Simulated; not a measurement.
# SrTiC2: from a guess to a relaxed structure

Aim: relax a trial structure of SrTiC2 and see where it ends.

Program: an electronic-structure code. Level of theory: DFT PBE, scalar-relativistic, plane waves, PAW. These are calculated values, not measurements.

2 further runs of the same task are left out: 1 that didn't finish, 1 set aside as unsound or not needed.

## Step 1: The starting structure

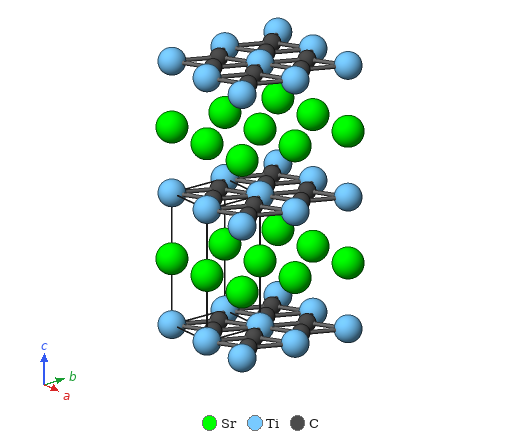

Start, viewed slightly off an axis; strontium green, titanium blue, carbon dark grey. 2×2×2 cells are drawn. Atoms on the faces are drawn again on the opposite ones.

Structure file:

```cif
data_structure
_symmetry_space_group_name_H-M 'P6/mmm'
_symmetry_Int_Tables_number 191
_cell_length_a 3.9156
_cell_length_b 3.9156
_cell_length_c 5.9406
_cell_angle_alpha 90.000
_cell_angle_beta 90.000
_cell_angle_gamma 120.000
_cell_volume 78.88
loop_
_atom_site_label
_atom_site_type_symbol
_atom_site_symmetry_multiplicity
_atom_site_Wyckoff_symbol
_atom_site_fract_x
_atom_site_fract_y
_atom_site_fract_z
_atom_site_occupancy
Sr1 Sr 1 b 0.00000 0.00000 0.50000 1
Ti1 Ti 1 a 0.00000 0.00000 0.00000 1
C1 C 2 c 0.33333 0.66667 0.00000 1
```

The cell is invented: random cell by space group and Wyckoff sites (P6/mmm, No. 191). Lengths come from tabulated atomic sizes and are only a guess.

## Step 2: Probe: one point on a coarse mesh

input.yaml

```yaml
crystal:
  lattice:
    - [3.91558689, 0.0, 0.0]
    - [-1.95779344, 3.39099772, 0.0]
    - [0.0, 0.0, 5.94062944]
  atoms:
    - { symbol: Sr, position: [0.0, 0.0, 0.5] }
    - { symbol: Ti, position: [0.0, 0.0, 0.0] }
    - { symbol: C, position: [0.33333333, 0.66666667, 0.0] }
    - { symbol: C, position: [0.66666667, 0.33333333, 0.0] }
basis:
  ecutwfc: 420
kpoints:
  mp_grid: { grid: [6, 6, 4] }
hamiltonian:
  xc: pbe
scf:
  occupations: { method: gaussian, width: 0.1 }
  lower_state_search: "off"
output:
  forces: true
  stress: true
  eigenvalues: true
```

Launch:

```
$ dft run input.yaml --threads 1 --pin off --max-ram 2048MiB --backend cpu --events-out ev --progress --plain --runs-dir out
```

What it wrote, shortened:

```text
[...]
SCF converged after 7 iterations
Free energy (F): -6539.319659 eV
[...]
E sigma→0 (E₀):  -6539.304688 eV
Entropy (-TS):   -0.029942 eV (-7.486 meV/atom)
Fermi energy:    8.170581 eV
[...]
--- Forces (eV/Å), atoms counted from 1 ---
  atom   1  Sr    -0.00000000     0.00000000     0.00000000
  atom   2  Ti     0.00000000    -0.00000000     0.00000000
  atom   3  C     -0.00000000     0.00000000     0.00000000
  atom   4  C      0.00000000    -0.00000000     0.00000000
[...]
--- Stress (GPa, compression-positive) ---
       -7.598270      -0.000000       0.000000
       -0.000000      -7.598270       0.000000
        0.000000       0.000000       1.237228
  P = ⅓ Tr σ = -4.6531 GPa (-46.531 kbar)
--- Band table (eV; the first three rows and the last of 21) ---
  k-point 0: bands = ["-48.4522", "-28.2576", "-24.9641", "-24.6391", "-24.6391", "-10.2948", "-10.1232", "-10.1232", "-3.9727", "3.0422", "3.9852", "3.9852", "4.9671", "5.8687", "7.8262", "9.1273", "9.1273", "10.2383", "10.2383"]
[...]
```

Run time: 1.3 s. Hardware: 1 thread of Intel Xeon 6975P-C (Granite Rapids), shared host; peak memory 0.38 GiB.

From the probe: pressure -4.7 GPa, largest force 0.00 eV/Å, gap on this mesh none (metal). A guess like this is first relaxed loosely on the coarse mesh.

## Step 3: Coarse relaxation

Changes to input.yaml since step 2:

```diff
@@ -23 +23,6 @@
   eigenvalues: true
+relax:
+  adjacent_minimum: "off"
+  f_tol: 0.04
+  max_steps: 70
+  cell: { stress_tol: 0.4 }
```

Launch:

```
$ dft run input.yaml --threads 1 --pin off --max-ram 2048MiB --backend cpu --events-out ev --progress --plain --runs-dir out
```

What it wrote:

```text
Warning: RAYON_NUM_THREADS=1 ignored (pool sized by the plan → 1); use --threads N
Engine: dft, x86_64-unknown-linux-gnu
Pseudopotentials: kind: paw
Pseudopotential: Sr, paw, valence charge 10, recommended cutoff 420 eV (normal), Sr.paw
Pseudopotential: Ti, paw, valence charge 12, recommended cutoff 420 eV (normal), Ti.paw
Pseudopotential: C, paw, valence charge 4, recommended cutoff 420 eV (normal), C.paw
Functional definition: PBE
  parameter kappa = 0.804
  parameter beta = 0.06672455060314922
  exchange = pbe_x(kappa = kappa, mu = beta*pi^2/3)
  correlation = pbe_c(beta = beta)
Crystal: 4 atoms, lattice volume = 78.878 Å³
Basis set: ecut = 420 eV, 1531 PW (Γ), exchange–correlation on 54×54×80 points (8 copies of the dense FFT grid, shifted against one another)
Bands: 19, of which v1, the nominal top of the filled ones, is band 15 counted from 1 (14 counted from 0)
Symmetry: 24 space group operations
Space group: P6/mmm (ITA 191), of the structure as read, at distance tolerance 4.3e-5 Å
k-points: 21 of 144
Non-local potential: Sr, projectors of the file, l = 0: 3, l = 1: 2, l = 2: 2
Non-local potential: Ti, projectors of the file, l = 0: 3, l = 1: 2, l = 2: 3, l = 3: 1
Non-local potential: C, projectors of the file, l = 0: 2, l = 1: 2, l = 2: 1
PAW form: soft (Blöchl's): semilocal exchange-correlation on the pseudo side does not see the compensation charge
PAW one-centre angular grid: Sr, 110 points (default); XC on 64 Gauss nodes
PAW one-centre angular grid: Ti, 590 points (default); XC on 64 Gauss nodes
PAW one-centre angular grid: C, 110 points (default); XC on 64 Gauss nodes
Initial density: superposition of atomic densities (neutral atoms: chi_scale 0, normalization atom), corrected by the library's trained network
Initial wavefunctions: pseudopotential atomic-orbital guess
Functional: x = pbe(κ = 0.804, μ = 0.2195149727645171), c = pbe(β = 0.06672455060314922)
SCF iter   1: F=—  HF=-6539.369062 eV  |F-HF|=—  |Δ(HF+E_count)|=         —  Δρ=1.22e-2  dr2=4.25e-1  ethr=1.77e-3  ⟨swp⟩=6.5  Hψ=2349  notcnv=0
preconditioner: auto → Kerker (q_TF=auto, 2.322 Å⁻¹)  [metal: Δε(μ)=0.054 eV  Ē_g=9.479 eV  σ=0.100 eV  W_gap=0.29  n_scr=22 (ndim 8)  ℏωp=18.7 eV  f_vac=0.000  D(μ)=3.72/eV (n_scr^D=34)]
SCF iter   2: F=—  HF=-6539.325559 eV  |F-HF|=—  |Δ(HF+E_count)|=   4.35e-2  Δρ=4.28e-3  dr2=6.00e-2  ethr=1.42e-3  ⟨swp⟩=1.7  Hψ=587  notcnv=0
SCF iter   3: F=—  HF=-6539.320175 eV  |F-HF|=—  |Δ(HF+E_count)|=   5.38e-3  Δρ=1.68e-3  dr2=4.40e-3  ethr=2.00e-4  ⟨swp⟩=1.2  Hψ=403  notcnv=0
SCF iter   4: F=—  HF=-6539.319627 eV  |F-HF|=—  |Δ(HF+E_count)|=   5.47e-4  Δρ=5.26e-4  dr2=4.05e-4  ethr=1.47e-5  ⟨swp⟩=1.6  Hψ=424  notcnv=0
SCF iter   5: F=—  HF=-6539.319585 eV  |F-HF|=—  |Δ(HF+E_count)|=   4.29e-5  Δρ=1.56e-4  dr2=2.93e-5  ethr=1.35e-6  ⟨swp⟩=2.3  Hψ=598  notcnv=0
SCF iter   6: F=—  HF=-6539.319658 eV  |F-HF|=—  |Δ(HF+E_count)|=   7.37e-5  Δρ=5.97e-5  dr2=3.75e-6  ethr=9.78e-8  ⟨swp⟩=2.2  Hψ=534  notcnv=0
SCF iter   7: F=-6539.319659 eV  HF=-6539.319659 eV  |F-HF|=1.90e-8  |Δ(HF+E_count)|=   5.06e-7  Δρ=1.05e-5  dr2=6.20e-8  ethr=3.33e-10  ⟨swp⟩=5.5  Hψ=2264  notcnv=0
SCF 1 converged in 7 iterations: F = -6539.319659 eV  dr2 = 6.20e-8
relax step   1: F+E_penalty+E_count = -6539.31965875 eV  Δ(F+E_penalty+E_count) = +0.000e0 eV  max|allowed force component| = 8.882e-16 eV/Å  Δτ_max = 0.0000 Å  P = -4.653 GPa  Ω = 78.878 Å³  (7 SCF iters, dr2 threshold 1.00e-7 eV, accepted)
Crystal: 4 atoms, lattice volume = 75.598 Å³
Basis set: ecut = 420 eV, 1461 PW (Γ), exchange–correlation on 54×54×80 points (8 copies of the dense FFT grid, shifted against one another)
Initial density: handed on by an earlier stage of this run
Initial wavefunctions: those handed on with the density
iter 1 solved again at ethr=4.23e-4 eV; its pass at ethr=3.10e-3 eV (dr2=1.27e-1 eV) is discarded
SCF iter   1: F=—  HF=-6539.470466 eV  |F-HF|=—  |Δ(HF+E_count)|=         —  Δρ=9.50e-3  dr2=1.29e-1  ethr=4.23e-4  ⟨swp⟩=1.0  Hψ=2574  notcnv=0
preconditioner: auto → Kerker (q_TF=auto, 2.339 Å⁻¹)  [metal: Δε(μ)=0.072 eV  Ē_g=9.584 eV  σ=0.100 eV  W_gap=0.38  n_scr=22 (ndim 8)  ℏωp=19.1 eV  f_vac=0.000  D(μ)=6.43/eV (n_scr^D=84)]
SCF iter   2: F=—  HF=-6539.455281 eV  |F-HF|=—  |Δ(HF+E_count)|=   1.52e-2  Δρ=2.89e-3  dr2=2.60e-2  ethr=4.23e-4  ⟨swp⟩=2.0  Hψ=480  notcnv=0
SCF iter   3: F=—  HF=-6539.451994 eV  |F-HF|=—  |Δ(HF+E_count)|=   3.29e-3  Δρ=1.39e-3  dr2=4.56e-3  ethr=8.66e-5  ⟨swp⟩=1.0  Hψ=400  notcnv=0
SCF iter   4: F=—  HF=-6539.451086 eV  |F-HF|=—  |Δ(HF+E_count)|=   9.09e-4  Δρ=4.35e-4  dr2=2.97e-4  ethr=1.52e-5  ⟨swp⟩=1.2  Hψ=412  notcnv=0
SCF iter   5: F=—  HF=-6539.451167 eV  |F-HF|=—  |Δ(HF+E_count)|=   8.09e-5  Δρ=1.36e-4  dr2=1.60e-5  ethr=9.91e-7  ⟨swp⟩=2.0  Hψ=546  notcnv=0
SCF iter   6: F=—  HF=-6539.451172 eV  |F-HF|=—  |Δ(HF+E_count)|=   4.82e-6  Δρ=3.61e-5  dr2=1.02e-6  ethr=5.33e-8  ⟨swp⟩=2.0  Hψ=534  notcnv=0
SCF iter   7: F=-6539.451172 eV  HF=-6539.451172 eV  |F-HF|=5.22e-8  |Δ(HF+E_count)|=   3.96e-7  Δρ=1.01e-5  dr2=1.22e-7  ethr=1.33e-9  ⟨swp⟩=7.0  Hψ=2113  notcnv=0
SCF 2 converged in 7 iterations: F = -6539.451172 eV  dr2 = 1.22e-7
relax step   2: F+E_penalty+E_count = -6539.45117185 eV  Δ(F+E_penalty+E_count) = -1.315e-1 eV  max|allowed force component| = 5.181e-16 eV/Å  Δτ_max = 0.0000 Å  P = -0.671 GPa  Ω = 75.598 Å³  energy of the carried Pulay correction = +2.682e-3 eV  (7 SCF iters, dr2 threshold 4.00e-7 eV, accepted)
Crystal: 4 atoms, lattice volume = 75.415 Å³
iter 1 solved again at ethr=1.12e-4 eV; its pass at ethr=3.10e-3 eV (dr2=3.35e-2 eV) is discarded
SCF iter   1: F=—  HF=-6539.462601 eV  |F-HF|=—  |Δ(HF+E_count)|=         —  Δρ=3.86e-3  dr2=3.14e-2  ethr=1.12e-4  ⟨swp⟩=1.1  Hψ=2473  notcnv=0
preconditioner: auto → Kerker (q_TF=auto, 2.340 Å⁻¹)  [metal: Δε(μ)=0.037 eV  Ē_g=9.589 eV  σ=0.100 eV  W_gap=0.21  n_scr=22 (ndim 8)  ℏωp=19.1 eV  f_vac=0.000  D(μ)=6.98/eV (n_scr^D=96)]
SCF iter   2: F=—  HF=-6539.459515 eV  |F-HF|=—  |Δ(HF+E_count)|=   3.09e-3  Δρ=1.43e-3  dr2=7.61e-3  ethr=1.05e-4  ⟨swp⟩=1.1  Hψ=401  notcnv=0
SCF iter   3: F=—  HF=-6539.458452 eV  |F-HF|=—  |Δ(HF+E_count)|=   1.06e-3  Δρ=6.25e-4  dr2=7.71e-4  ethr=2.54e-5  ⟨swp⟩=1.1  Hψ=401  notcnv=0
SCF iter   4: F=—  HF=-6539.458310 eV  |F-HF|=—  |Δ(HF+E_count)|=   1.42e-4  Δρ=1.98e-4  dr2=5.21e-5  ethr=2.57e-6  ⟨swp⟩=2.1  Hψ=475  notcnv=0
SCF iter   5: F=—  HF=-6539.458413 eV  |F-HF|=—  |Δ(HF+E_count)|=   1.03e-4  Δρ=6.12e-5  dr2=3.62e-6  ethr=1.74e-7  ⟨swp⟩=2.4  Hψ=576  notcnv=0
SCF iter   6: F=-6539.458413 eV  HF=-6539.458413 eV  |F-HF|=1.39e-7  |Δ(HF+E_count)|=   3.83e-7  Δρ=2.15e-5  dr2=3.61e-7  ethr=1.33e-9  ⟨swp⟩=7.1  Hψ=2122  notcnv=0
SCF 3 converged in 6 iterations: F = -6539.458413 eV  dr2 = 3.61e-7
relax step   3: F+E_penalty+E_count = -6539.45841295 eV  Δ(F+E_penalty+E_count) = -7.241e-3 eV  max|allowed force component| = 1.961e-15 eV/Å  Δτ_max = 0.0000 Å  P = +0.336 GPa  Ω = 75.415 Å³  energy of the carried Pulay correction = +2.883e-3 eV  (6 SCF iters, dr2 threshold 4.00e-7 eV, accepted)
Crystal: 4 atoms, lattice volume = 75.799 Å³
Basis set: ecut = 420 eV, 1473 PW (Γ), exchange–correlation on 54×54×80 points (8 copies of the dense FFT grid, shifted against one another)
iter 1 solved again at ethr=1.97e-6 eV; its pass at ethr=3.10e-3 eV (dr2=5.90e-4 eV) is discarded
SCF iter   1: F=—  HF=-6539.458453 eV  |F-HF|=—  |Δ(HF+E_count)|=         —  Δρ=4.47e-4  dr2=5.56e-4  ethr=1.97e-6  ⟨swp⟩=2.1  Hψ=2376  notcnv=0
preconditioner: auto → Kerker (q_TF=auto, 2.338 Å⁻¹)  [metal: Δε(μ)=0.015 eV  Ē_g=9.562 eV  σ=0.100 eV  W_gap=0.08  n_scr=22 (ndim 8)  ℏωp=19.1 eV  f_vac=0.000  D(μ)=6.89/eV (n_scr^D=96)]
SCF iter   2: F=—  HF=-6539.458415 eV  |F-HF|=—  |Δ(HF+E_count)|=   3.88e-5  Δρ=1.67e-4  dr2=7.37e-5  ethr=1.85e-6  ⟨swp⟩=1.0  Hψ=400  notcnv=0
SCF iter   3: F=—  HF=-6539.458511 eV  |F-HF|=—  |Δ(HF+E_count)|=   9.61e-5  Δρ=5.63e-5  dr2=9.03e-6  ethr=2.46e-7  ⟨swp⟩=1.1  Hψ=401  notcnv=0
iter 4 did not close the SCF: its close was put off for the readings that it lacked (scf_convergence_deferred on its scf_iter line)
SCF iter   4: F=-6539.458510 eV  HF=-6539.458510 eV  |F-HF|=7.39e-8  |Δ(HF+E_count)|=   9.77e-7  Δρ=1.73e-5  dr2=3.62e-7  ethr=3.01e-8  ⟨swp⟩=1.2  Hψ=406  notcnv=0
iter 5 did not close the SCF: its close was put off for the readings that it lacked (scf_convergence_deferred on its scf_iter line)
SCF iter   5: F=-6539.458510 eV  HF=-6539.458510 eV  |F-HF|=1.93e-8  |Δ(HF+E_count)|=   1.06e-8  Δρ=7.41e-6  dr2=5.17e-8  ethr=1.21e-9  ⟨swp⟩=2.1  Hψ=569  notcnv=0
SCF iter   6: F=-6539.458510 eV  HF=-6539.458510 eV  |F-HF|=8.46e-11  |Δ(HF+E_count)|=   3.74e-9  Δρ=2.07e-6  dr2=4.19e-9  ethr=1.72e-10  ⟨swp⟩=2.3  Hψ=1443  notcnv=0
SCF 4 converged in 6 iterations: F = -6539.458510 eV  dr2 = 4.19e-9
relax step   4: F+E_penalty+E_count = -6539.45850975 eV  Δ(F+E_penalty+E_count) = -9.680e-5 eV  max|allowed force component| = 2.961e-16 eV/Å  Δτ_max = 0.0000 Å  P = +0.022 GPa  Ω = 75.799 Å³  energy of the carried Pulay correction = +2.579e-3 eV  (6 SCF iters, dr2 threshold 4.00e-7 eV, accepted)
Basis set: ecut = 420 eV, 1473 PW (Γ), exchange–correlation on 54×54×90 points (8 copies of the dense FFT grid, shifted against one another)
Initial wavefunctions: pseudopotential atomic-orbital guess (no wavefunctions were taken with the density)
iter 1 solved again at ethr=1.82e-7 eV; its pass at ethr=3.10e-3 eV (dr2=5.47e-5 eV) is discarded
SCF iter   1: F=—  HF=-6539.456836 eV  |F-HF|=—  |Δ(HF+E_count)|=         —  Δρ=1.42e-4  dr2=2.06e-6  ethr=1.82e-7  ⟨swp⟩=3.7  Hψ=3570  notcnv=0
preconditioner: auto → Kerker (q_TF=auto, 2.338 Å⁻¹)  [metal: Δε(μ)=0.019 eV  Ē_g=9.562 eV  σ=0.100 eV  W_gap=0.11  n_scr=22 (ndim 8)  ℏωp=19.1 eV  f_vac=0.000  D(μ)=6.83/eV (n_scr^D=96)]
SCF iter   2: F=—  HF=-6539.456866 eV  |F-HF|=—  |Δ(HF+E_count)|=   3.07e-5  Δρ=7.40e-5  dr2=4.66e-7  ethr=6.88e-9  ⟨swp⟩=2.0  Hψ=553  notcnv=0
SCF iter   3: F=—  HF=-6539.456873 eV  |F-HF|=—  |Δ(HF+E_count)|=   6.57e-6  Δρ=1.76e-5  dr2=3.10e-8  ethr=1.55e-9  ⟨swp⟩=2.0  Hψ=540  notcnv=0
iter 4 did not close the SCF: its close was put off for the readings that it lacked (scf_convergence_deferred on its scf_iter line)
SCF iter   4: F=-6539.456873 eV  HF=-6539.456873 eV  |F-HF|=1.09e-10  |Δ(HF+E_count)|=   2.85e-7  Δρ=1.22e-6  dr2=1.39e-9  ethr=1.03e-10  ⟨swp⟩=2.0  Hψ=563  notcnv=0
iter 5 did not close the SCF: its close was put off for the readings that it lacked (scf_convergence_deferred on its scf_iter line)
SCF iter   5: F=-6539.456873 eV  HF=-6539.456873 eV  |F-HF|=1.64e-10  |Δ(HF+E_count)|=  7.19e-10  Δρ=5.12e-7  dr2=2.30e-10  ethr=4.64e-12  ⟨swp⟩=2.3  Hψ=599  notcnv=0
SCF iter   6: F=-6539.456873 eV  HF=-6539.456873 eV  |F-HF|=2.73e-12  |Δ(HF+E_count)|=  2.55e-11  Δρ=1.21e-7  dr2=1.67e-11  ethr=1.00e-12  ⟨swp⟩=2.2  Hψ=1246  notcnv=0
SCF 5 converged in 6 iterations: F = -6539.456873 eV  dr2 = 1.67e-11
relax step   5: F+E_penalty+E_count = -6539.45687328 eV  Δ(F+E_penalty+E_count) = +1.636e-3 eV  max|allowed force component| = 2.961e-16 eV/Å  Δτ_max = 0.0000 Å  P = -0.006 GPa  Ω = 75.799 Å³  stress off target by 5.96e-2 GPa  SCF on the basis re-selected at this cell (its energy is not comparable with the rows above)  (6 SCF iters)
basis re-selected at this cell: Δ(F+E_penalty+E_count) = +1.636e-3 eV, ΔP = -0.028 GPa vs the last step (what re-selecting the basis moved, of the pressure what is left beyond the Pulay correction that the steps carried, after the strain that the cell walked since its last selection, with what the two solves' SCF thresholds leave and, on support functions, any second-order correction that the steps lacked; it is no measure of the basis error at this ecutwfc). The dense FFT grid was sized anew with the basis: this SCF ran on 27×27×45 points, the steps before it on 27×27×40, so part of this shift can come from that change (see relax.cell in the input reference). This SCF's stress stands 5.96e-2 GPa from its target on what of the cell is left free (relax.cell.stress_tol is 4.00e-1 GPa) and its largest allowed force component is 2.96e-16 eV/Å (relax.f_tol is 4.00e-2 eV/Å): within both
SCF converged after 6 iterations
Free energy (F): -6539.456873 eV
Harris-Foulkes:  -6539.456873 eV  (|F-HF|=2.73e-12)
Internal energy: -6539.422740 eV  (E = F + TS)
E sigma→0 (E₀):  -6539.439807 eV
Entropy (-TS):   -0.034133 eV (-8.533 meV/atom)
Fermi energy:    8.660486 eV
--- Per-component energies (eV) ---
  E_band       = -293.155849
  E_kinetic    = 679.623213
  E_local      = -2255.845945  (includes V_loc(G=0)·N_el)
  E_nonlocal   = 266.787272
  E_hartree    = 817.860352
  E_xc         = -362.690026
  E_vxc        = -397.544932  (∫ρ·V_xc dr)
  E_paw        = -3938.442083  (= ΣΔE_a)
  E_vpaw       = -221.896412  (= ΣTr[D̂ρ^β])
  E_aug_tail   = 0.000131  (compensation charges beyond the density's cutoff)
  E_ewald      = -1746.715654
  E_smearing   = -0.034133  (= −TS)
  E_closure    = -0.000000  (closes the sum)
  Σ components = -6539.456873   (vs F -6539.456873, Δ=0.00e0)
--- Forces (eV/Å), atoms counted from 1 ---
  atom   1  Sr     0.00000000     0.00000000     0.00000000
  atom   2  Ti     0.00000000     0.00000000     0.00000000
  atom   3  C      0.00000000    -0.00000000     0.00000000
  atom   4  C      0.00000000     0.00000000     0.00000000
  max |Σ_I F_I| component: 1.48e-16 eV/Å
--- Stress (GPa, compression-positive) ---
       -0.038513      -0.000000       0.000000
       -0.000000      -0.038513       0.000000
        0.000000       0.000000       0.059616
  P = ⅓ Tr σ = -0.0058 GPa (-0.058 kbar)
--- Band table (eV; the first three rows and the last of 21) ---
  k-point 0: bands = ["-47.8132", "-27.7895", "-24.3527", "-24.0180", "-24.0180", "-9.8264", "-9.6003", "-9.6003", "-3.9693", "3.9054", "4.0144", "4.0144", "5.1001", "6.0806", "8.3037", "9.8302", "9.8302", "11.0483", "11.0663"]
  k-point 1: bands = ["-47.8132", "-27.7912", "-24.3492", "-24.0180", "-24.0180", "-9.8441", "-9.6006", "-9.6006", "-3.9419", "3.9070", "4.0171", "4.0171", "4.4620", "7.0887", "8.5158", "9.9446", "9.9446", "10.9835", "10.9835"]
  k-point 2: bands = ["-47.8132", "-27.7928", "-24.3457", "-24.0180", "-24.0180", "-9.8617", "-9.6009", "-9.6009", "-3.9145", "3.9086", "4.0197", "4.0197", "4.1185", "7.8870", "8.8278", "10.0896", "10.0896", "10.8693", "10.8693"]
  k-point 20: bands = ["-47.8089", "-27.7421", "-24.3390", "-24.0699", "-24.0699", "-9.9316", "-9.9316", "-9.7695", "-1.1069", "-1.1069", "3.6101", "6.3451", "6.3451", "8.4122", "8.4122", "9.6566", "10.4057", "10.4428", "10.4428"]
--- Relaxed structure (4 steps of the walk, 4 accepted, 1 SCFs on fresh bases) ---
  F+E_penalty+E_count = -6539.45687328 eV   max|allowed force component| = 2.961e-16 eV/Å   (the final SCF, on the basis selected at the relaxed cell)
  cell:  # Å, volume = 75.7989 Å³
    - [3.7905335068325767, -2.7945561398308388e-9, 0.0]
    - [-1.8952667509961316, 3.2826983122104045, 0.0]
    - [0.0, 0.0, 6.091603469188028]
  atoms:
    - { symbol: Sr, position: [1.274855125341982e-35, -4.827607057805303e-34, 0.49999999999999994] }
    - { symbol: Ti, position: [6.583041125037418e-35, -1.7985202759172887e-34, 0.0] }
    - { symbol: C, position: [0.3333333333333332, 0.6666666666666665, 0.0] }
    - { symbol: C, position: [0.6666666666666665, 0.33333333333333326, 0.0] }
```

Wall time 6 s (1 thread of Intel Xeon 6975P-C (Granite Rapids), shared host); peak memory 0.39 GiB.

Relaxation path:

| step | E - E(step 1) (eV/cell) | largest force component (eV/Å) | pressure (GPa) | volume (Å³) |
| --- | --- | --- | --- | --- |
| 1 | 0.0000 | 0.0000 | -4.65 | 78.88 |
| 2 | -0.1315 | 0.0000 | -0.67 | 75.60 |
| 3 | -0.1388 | 0.0000 | 0.34 | 75.42 |
| 4 | -0.1389 | 0.0000 | 0.02 | 75.80 |
| 5 | -0.1372 | 0.0000 | -0.01 | 75.80 |

Step 1 is the start. Step 5 repeats the geometry before it on a plane-wave basis chosen anew for that cell, so its energy need not be comparable with the rows above.

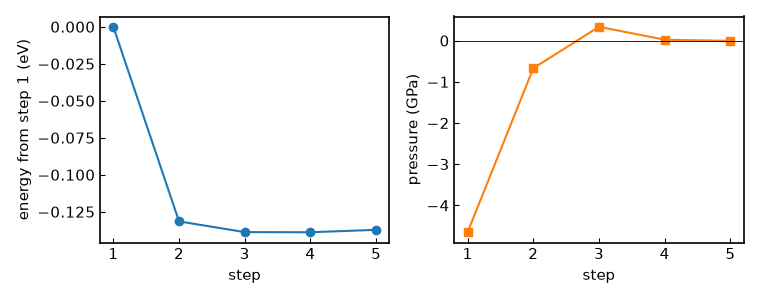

Energy and pressure along the relaxation.

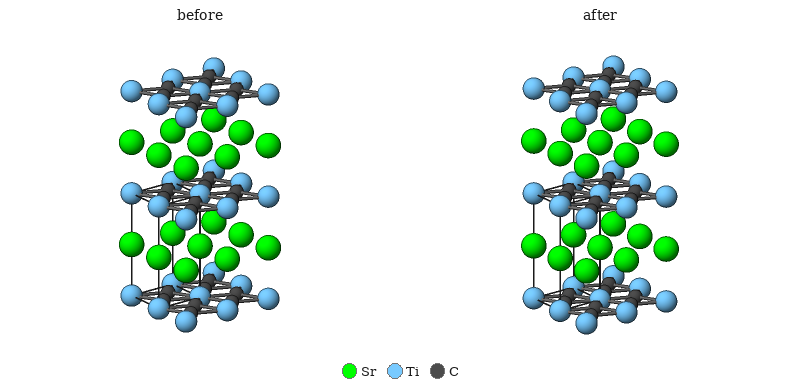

The structure before (left) and after (right) the relaxation, drawn at the same scale.

|  | before | after | change |
| --- | --- | --- | --- |
| a (Å) | 3.916 | 3.791 | -3.2 % |
| b (Å) | 3.916 | 3.791 | -3.2 % |
| c (Å) | 5.941 | 6.092 | +2.5 % |
| volume (Å³/atom) | 19.72 | 18.95 | -3.9 % |
| shortest distance (Å) | 2.261 | 2.188 | -3.2 % |
| space group (0.01 Å) | P6/mmm | P6/mmm | same |

Forces and stress were held to the start's 24 operations: a distortion of lower symmetry was not tested.

(Part 1 of 2 ends here.)
